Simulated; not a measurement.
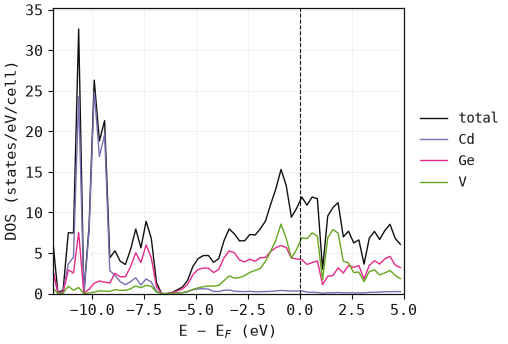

Figure made from data computed with an electronic-structure code.

Density of states. Energies are counted from the Fermi level. The partial curves are projected on Löwdin-orthogonalised atomic shells.

This input was run:

```
crystal:
  lattice:
    - [0.0, 0.0, 6.706042]
    - [-1.952066, -6.269288, -3.353021]
    - [5.843736, 0.0, 3.353021]
  atoms:
    - { symbol: Ge, position: [0.7534, 0.7667, 0.2599] }
    - { symbol: Ge, position: [0.755, 0.766, 0.7608] }
    - { symbol: Ge, position: [0.2502, 0.766, 0.7608] }
    - { symbol: Ge, position: [0.7532, 0.2649, 0.7585] }
    - { symbol: Ge, position: [0.2697, 0.8134, 0.274] }
    - { symbol: V, position: [0.5242, 0.0099, 0.9615] }
    - { symbol: Cd, position: [0.3412, 0.5688, 0.8864] }
    - { symbol: Ge, position: [0.7325, 0.2178, 0.2434] }
    - { symbol: Ge, position: [0.2419, 0.2178, 0.2434] }
    - { symbol: V, position: [0.5232, 0.01, 0.528] }
    - { symbol: V, position: [0.9588, 0.01, 0.528] }
    - { symbol: Ge, position: [0.2379, 0.2186, 0.7428] }
    - { symbol: Cd, position: [0.8855, 0.5688, 0.342] }
    - { symbol: Cd, position: [0.3413, 0.5688, 0.342] }
    - { symbol: V, position: [0.0, 0.0, 0.0] }
  symmetry: { tolerance: 0.0003 }
kpoints:
  mp_grid: { grid: [5, 4, 5], shift: [0, 0, 0] }
magnetization:
  spin_polarized: false
scf:
  occupations: { method: fermi_dirac }
  lower_state_search: "off"
  max_iter: 200
hamiltonian:
  pseudopotentials: { kind: paw }
  xc: pbe
basis:
  ecutwfc: 420
  fft_grid_basis: typed
output:
  forces: true
  stress: true
  eigenvalues: true
  bader: true
  populations: true
  elf: true
  write_potential: true
  volumetric_format: npy
  dos:
    e_range: [-12, 8]
    de: 0.05
    projected: { site_lists: { Cd: [Cd], Ge: [Ge], V: [V] } }
checkpoint:
  read: saved_state
```

Metal or insulator, and how many states lie at the Fermi level?

Answer. It is a metal. The density of states at the Fermi level is about 11 per eV and cell (mean within 0.25 eV), or 0.75 per atom.

What carries the states at the Fermi level?

Answer. By projected weight, the states within 0.3 eV of the Fermi level are V (55 %) and Ge (40 %).

The run has no spin polarisation, so a magnetic state may lie lower. The structure was built from a prototype or by substitution, so it need not be a known phase. The atoms aren't at rest in this cell (largest force 5.2 eV/Å), so the relaxed material can differ. The cell is at 34 GPa in this functional.

Cost: the run behind this (15 atoms in its input) needed 6.4 min of wall time on one thread (processor not recorded). The program was a development build.
